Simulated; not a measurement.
## Zr: single-point calculation (part 2 of 2)

The same run, continued: Zr (slab, 2 atoms in the cell); DFT, LDA, plane waves, PAW, spin-polarised; cutoff 420 eV, 15×15×1 k-mesh, Fermi–Dirac smearing of 0.1 eV, collinear spins.

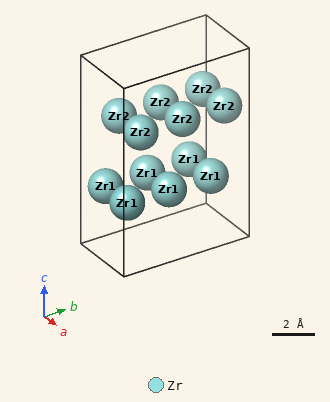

*The input geometry (spheres-only view of the 2 × 3 repeat of the cell, with the vacuum cut short, seen slightly off an axis; atoms are numbered from 1 in the order of the input).*

File populations.tsv
```
# site	symbol	l	j	q_up	q_dn
# orbitals = lowdin
# n_electrons = 24.000000
# spilling = 0.004997
0	Zr	0_4S	-	0.976280	0.976280
0	Zr	0_5S	-	0.442112	0.442112
0	Zr	1_4P	-	2.984151	2.984151
0	Zr	2_4D	-	1.567475	1.567475
1	Zr	0_4S	-	0.976280	0.976280
1	Zr	0_5S	-	0.442112	0.442112
1	Zr	1_4P	-	2.984151	2.984151
1	Zr	2_4D	-	1.567474	1.567474
```

File rho_z.tsv
```
# z_ang	rho[e/angstrom^3]	rho_spin[e/angstrom^3]
# format = dft-planar-average/11
# lattice	3.143581587	0.000000000	0.000000000
# lattice	-1.571790793	2.722421513	0.000000000
# lattice	0.000000000	0.000000000	18.546700000
# sites	2
# site	40	2.357686190	0.453736919	8.000020594
# site	40	-0.785895397	2.268684594	10.546679406
0.000000	-1.399545e-8	0.000000e0
0.148374	6.058125e-8	0.000000e0
0.296747	2.252201e-9	0.000000e0
0.445121	8.253166e-8	0.000000e0
0.593494	3.777108e-8	0.000000e0
0.741868	1.329059e-7	0.000000e0
0.890242	1.298313e-7	0.000000e0
1.038615	2.495841e-7	0.000000e0
1.186989	3.022622e-7	0.000000e0
1.335362	4.778028e-7	0.000000e0
1.483736	6.583420e-7	0.000000e0
1.632110	9.619380e-7	0.000000e0
1.780483	1.358084e-6	0.000000e0
1.928857	1.921097e-6	0.000000e0
2.077230	2.769699e-6	0.000000e0
2.225604	3.901434e-6	0.000000e0
2.373978	5.600566e-6	0.000000e0
2.522351	7.859868e-6	0.000000e0
2.670725	1.129340e-5	0.000000e0
2.819098	1.591535e-5	0.000000e0
2.967472	2.273617e-5	0.000000e0
3.115846	3.201930e-5	0.000000e0
3.264219	4.564873e-5	0.000000e0
3.412593	6.442595e-5	0.000000e0
3.560966	9.144446e-5	0.000000e0
3.709340	1.288263e-4	0.000000e0
3.857714	1.823397e-4	0.000000e0
4.006087	2.566986e-4	0.000000e0
4.154461	3.617479e-4	0.000000e0
4.302834	5.074027e-4	0.000000e0
4.451208	7.120234e-4	0.000000e0
4.599582	9.950733e-4	0.000000e0
4.747955	1.388088e-3	0.000000e0
4.896329	1.927656e-3	0.000000e0
5.044702	2.670356e-3	0.000000e0
5.193076	3.681243e-3	0.000000e0
5.341450	5.052845e-3	0.000000e0
5.489823	6.894878e-3	0.000000e0
5.638197	9.359625e-3	0.000000e0
5.786570	1.262047e-2	0.000000e0
5.934944	1.690621e-2	0.000000e0
6.083318	2.248989e-2	0.000000e0
6.231691	2.975911e-2	0.000000e0
6.380065	3.924555e-2	0.000000e0
6.528438	5.189675e-2	0.000000e0
6.676812	6.953199e-2	0.000000e0
6.825186	9.610959e-2	0.000000e0
6.973559	1.401604e-1	0.000000e0
7.121933	2.193172e-1	0.000000e0
7.270306	3.543432e-1	0.000000e0
7.418680	5.451443e-1	0.000000e0
7.567054	7.506738e-1	0.000000e0
7.715427	9.084402e-1	0.000000e0
7.863801	9.890116e-1	0.000000e0
8.012174	1.010348e0	0.000000e0
8.160548	9.854489e-1	0.000000e0
8.308922	8.934210e-1	0.000000e0
8.457295	7.266030e-1	0.000000e0
8.605669	5.293034e-1	0.000000e0
8.754042	3.639722e-1	0.000000e0
8.902416	2.603485e-1	0.000000e0
9.050790	2.098262e-1	0.000000e0
9.199163	1.909257e-1	0.000000e0
9.347537	1.909257e-1	0.000000e0
9.495910	2.098262e-1	0.000000e0
9.644284	2.603485e-1	0.000000e0
9.792658	3.639722e-1	0.000000e0
9.941031	5.293034e-1	0.000000e0
10.089405	7.266030e-1	0.000000e0
10.237778	8.934210e-1	0.000000e0
10.386152	9.854490e-1	0.000000e0
10.534526	1.010348e0	0.000000e0
10.682899	9.890116e-1	0.000000e0
10.831273	9.084402e-1	0.000000e0
10.979646	7.506738e-1	0.000000e0
11.128020	5.451443e-1	0.000000e0
11.276394	3.543432e-1	0.000000e0
11.424767	2.193172e-1	0.000000e0
11.573141	1.401604e-1	0.000000e0
11.721514	9.610959e-2	0.000000e0
11.869888	6.953198e-2	0.000000e0
12.018262	5.189674e-2	0.000000e0
12.166635	3.924554e-2	0.000000e0
12.315009	2.975911e-2	0.000000e0
12.463382	2.248989e-2	0.000000e0
12.611756	1.690621e-2	0.000000e0
12.760130	1.262047e-2	0.000000e0
12.908503	9.359630e-3	0.000000e0
13.056877	6.894877e-3	0.000000e0
13.205250	5.052848e-3	0.000000e0
13.353624	3.681240e-3	0.000000e0
13.501998	2.670357e-3	0.000000e0
13.650371	1.927653e-3	0.000000e0
13.798745	1.388089e-3	0.000000e0
13.947118	9.950710e-4	0.000000e0
14.095492	7.120252e-4	0.000000e0
14.243866	5.074009e-4	0.000000e0
14.392239	3.617497e-4	0.000000e0
14.540613	2.566970e-4	0.000000e0
14.688986	1.823417e-4	0.000000e0
14.837360	1.288249e-4	0.000000e0
14.985734	9.144587e-5	0.000000e0
15.134107	6.442440e-5	0.000000e0
15.282481	4.565018e-5	0.000000e0
15.430854	3.201804e-5	0.000000e0
15.579228	2.273734e-5	0.000000e0
15.727602	1.591396e-5	0.000000e0
15.875975	1.129457e-5	0.000000e0
16.024349	7.858791e-6	0.000000e0
16.172722	5.601499e-6	0.000000e0
16.321096	3.900286e-6	0.000000e0
16.469470	2.770640e-6	0.000000e0
16.617843	1.920325e-6	0.000000e0
16.766217	1.358817e-6	0.000000e0
16.914590	9.610877e-7	0.000000e0
17.062964	6.590440e-7	0.000000e0
17.211338	4.773149e-7	0.000000e0
17.359711	3.027706e-7	0.000000e0
17.508085	2.490083e-7	0.000000e0
17.656458	1.302602e-7	0.000000e0
17.804832	1.326875e-7	0.000000e0
17.953206	3.802982e-8	0.000000e0
18.101579	8.221975e-8	0.000000e0
18.249953	2.396557e-9	0.000000e0
18.398326	6.062809e-8	0.000000e0
```

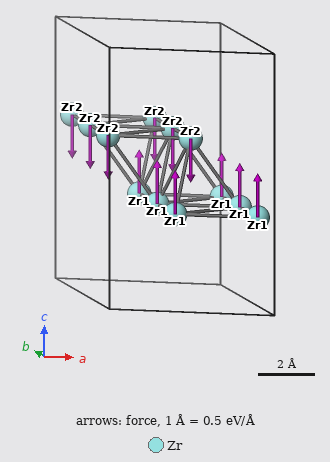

*Forces on the atoms as pink arrows (ball-and-stick view of the 2 × 3 repeat of the cell, with the vacuum cut short, seen slightly off an axis; atoms are numbered from 1 in the order of the input).*

The largest act on Zr1, Zr2 (0.81 eV/Å). The geometry is not a stationary point of this energy.

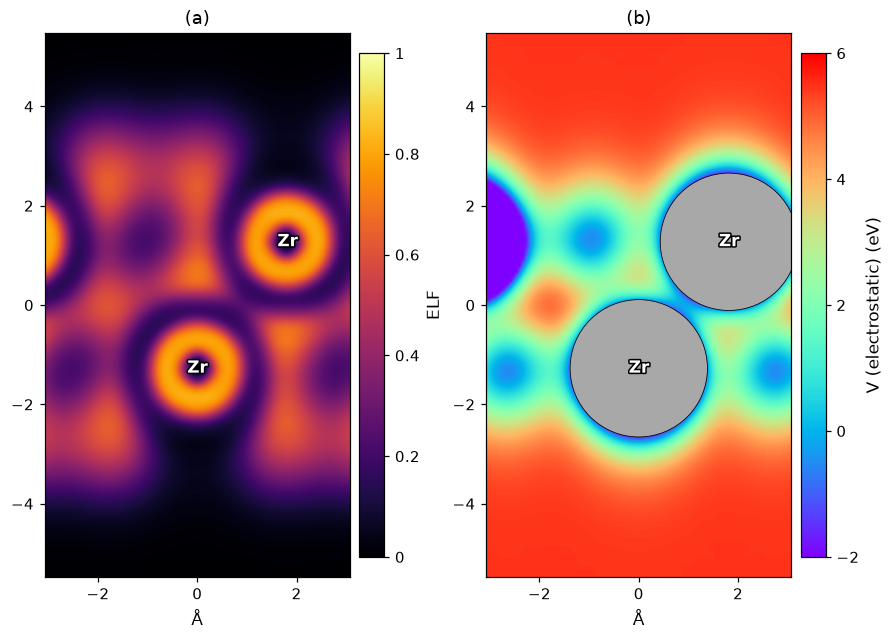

*(a) ELF; (b) electrostatic potential (local pseudopotential plus Hartree) felt by an electron on the (110) plane of the calculation cell, a cut from vacuum to vacuum. Grey discs, where drawn, cover atomic cores.*

Atoms in the plane: Zr. Zr–Zr (3.13 Å): the ELF is about 0.25 at the midpoint (no localised pair between them). The strong features right at Zr lie inside the PAW spheres (semicore, d or f shells) and say nothing about bonding. In a PAW calculation such maps are meaningful between the atoms, not at the nuclei.

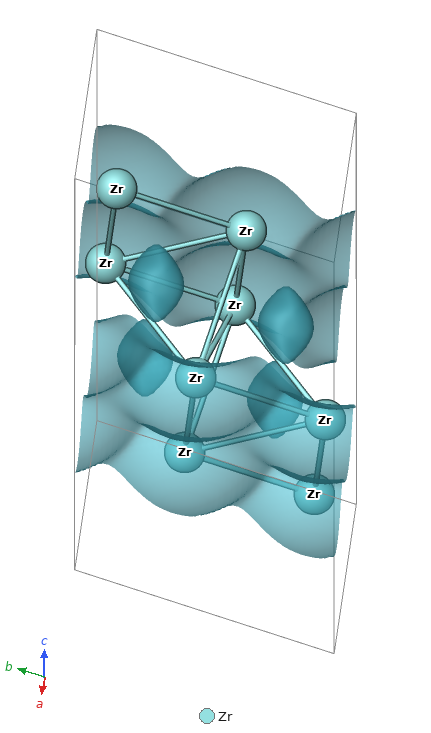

*Isosurface of the valence pseudo-density at 0.15 e/Å³ (cyan), seen at an oblique angle. Sticks mark near contacts.*

At this value the density is joined into sheets; it holds about 95 % of the electrons treated as valence (semicore included). On the grid the lowest density along these lines, outside the cores, is 0.2 e/Å³ (Zr–Zr, 3.13 Å).

This output came from the following input.

Input file
```yaml
crystal:
  lattice:
    - [3.1435815868, 0.0, 0.0]
    - [-1.5717907934, 2.7224215131, 0.0]
    - [0.0, 0.0, 18.5467]
  atoms:
    - { symbol: Zr, position: [0.833333333, 0.166666667, 0.4313446917] }
    - { symbol: Zr, position: [0.166666667, 0.833333333, 0.5686553083] }
kpoints:
  mp_grid: { grid: [15, 15, 1] }
scf:
  occupations: { method: fermi_dirac, width: 0.1 }
hamiltonian:
  xc: lda
  pseudopotentials: { kind: paw }
output:
  forces: true
  stress: true
  eigenvalues: true
  populations: true
  write_density: true
  write_potential: true
  elf: true
  volumetric_format: npy
efield:
  axis: 3
  amplitude: 0
  dipole_correction: true
magnetization:
  spin_polarized: true
```

Run as:
```bash
dft run input.yaml --threads 1 --pin off --max-ram 3584MiB --backend cpu --events-out ev --progress --plain --runs-dir out
```

Summary

| quantity | value |
| --- | --- |
| outcome | converged |
| electrons treated | 24 |
| free energy | −8152.9883 eV |
| Fermi energy | 0.991 eV |
| net moment of the cell | 0.00 μB |
| integrated absolute moment | 0.00 μB |
| largest force (length of the vector) | 0.808 eV/Å |
| hardware | 1 thread of Arm Neoverse V2, 24 GiB of memory available, shared host |
| wall time | 13 s |
| peak memory | 0.42 GiB |

Settings noted for this run: magnetization = {"spin_polarized": true}. The program warns: spin is on but no starting moments are given; no lower state was ruled out; the exchange-correlation potential is rough where the density is thin.
